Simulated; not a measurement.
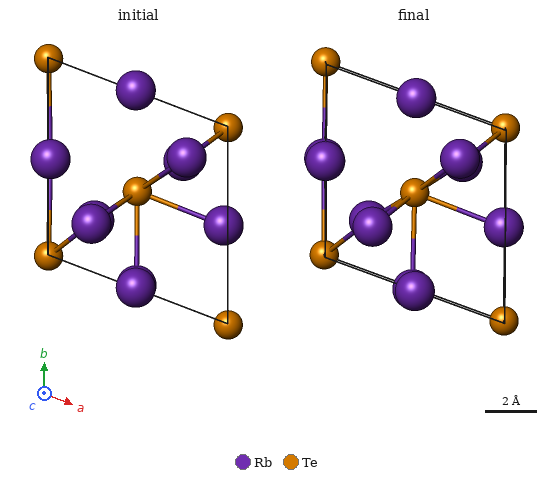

The structure of solid Rb₄Te (a generated structure, set up in P1) (coarse preliminary run) before (left) and after (right) a relaxation, at one scale.

The picture is a ball-and-stick view of the cell of the calculation, seen along the c axis.

Theory: DFT PBE, scalar-relativistic, plane waves, PAW. Settings: plane-wave cutoff 420 eV; k-point mesh 4 × 4 × 2; occupations gaussian; smearing width 0.2 eV; no spin polarisation; cell and atoms relaxed; force threshold 0.025 eV/Å; at most 60 steps.

Describe what moved and what it gained.

The run was cut off at its time limit before the relaxation converged, so the last structure is only a point on the way. The largest move relative to the cell is that of a Rb atom, 0.24 Å along [−2 0 −1]. By element the largest moves are Rb 0.24 Å, Te 0.12 Å. The drawn cell changes as follows: a 7.601 → 7.565 Å (−0.5 %), b 7.797 → 7.623 Å (−2.2 %), c 12.338 → 12.315 Å (−0.2 %), α 88.9° → 89.8°, β 90.5° → 89.8°, γ 111.0° → 109.8°; the volume changes by −2.1 %. Among the contacts that change: Rb–Te 4.091 → 3.809 Å, Rb–Te 3.974 → 3.818 Å, Rb–Te 3.946 → 3.794 Å, Rb–Te 3.661 → 3.782 Å. Bond angles that change, for instance: Te–Rb–Te 173.6° → 177.0°, Te–Rb–Te 172.4° → 175.5°, Te–Rb–Te 178.8° → 176.1°. The space group stays P1 (No. 1). The energy falls by 11.4 meV per atom in 2 geometry steps. The largest force component goes from 0.16 to 0.018 eV/Å. The pressure goes from −0.05 to −0.02 GPa. The run took 4.7 min on 1 thread of Intel(R) Xeon(R) Platinum 8259CL CPU @ 2.50GHz (Skylake/Cascade Lake), with other jobs on the host, peak memory 1.1 GiB.
